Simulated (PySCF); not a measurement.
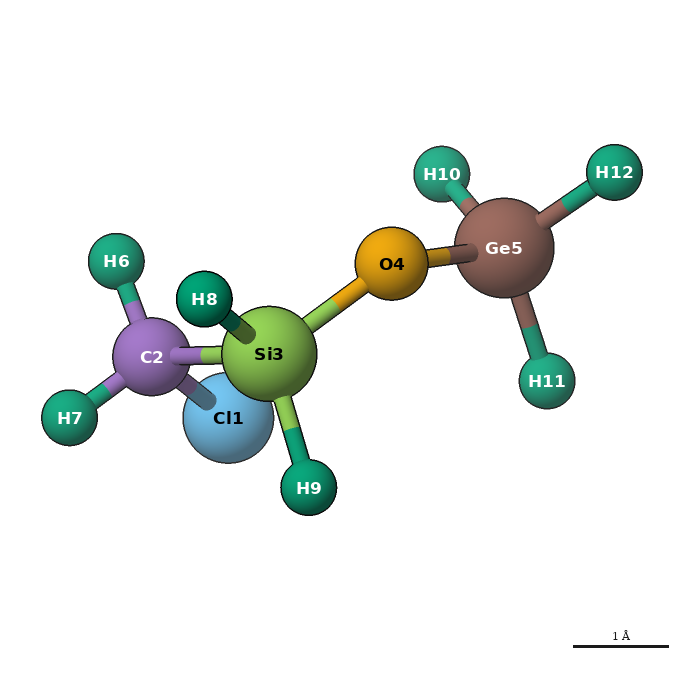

Orthographic view with a scale bar. The geometry was computed by an optimisation with PBE0-D3(BJ)/def2-SVP. No frequency run is at hand to confirm it as a minimum.

Reconstruct the coordinates (Å) as seen: x to the right, y up, z towards the viewer, origin at the mean of the atomic positions.

```xyz
12
CH7ClGeOSi
Cl  -0.97  -1.04  -1.74
C   -1.78  -0.39  -0.27
Si  -0.54  -0.36   1.16
O    0.75   0.59   0.78
Ge   1.94   0.75  -0.54
H   -2.15   0.61  -0.51
H   -2.65  -1.04  -0.05
H   -1.23   0.21   2.35
H   -0.13  -1.77   1.43
H    1.28   1.53  -1.69
H    2.39  -0.65  -0.99
H    3.10   1.55   0.07
```

Run time: the PBE0-D3(BJ)/def2-SVP geometry optimisation behind this (12 atoms in its input) took 1.8 min on one thread (processor not recorded).
